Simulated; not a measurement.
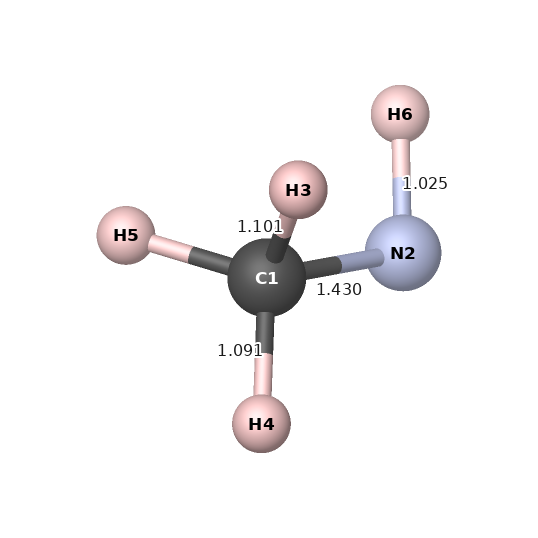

Bond lengths are marked in Å; every bond is drawn as one stick. The species is neutral and a spin doublet. The geometry was computed by an optimisation with PBE0-D4/def2-TZVP. No frequency run is at hand to confirm it as a minimum.

Q: Which of the marked bonds are single, double, triple or aromatic?

A: C1–N2 single; C1–H3 single; C1–H4 single; N2–H6 single. This is one Lewis structure.

Q: Write the SMILES.

A: C[NH]

Timing: the PBE0-D4/def2-TZVP relaxation behind this (6 atoms in its input) took 7.5 s of wall time on 2 threads of Arm Neoverse V1. The host was shared, and the program was a development build.
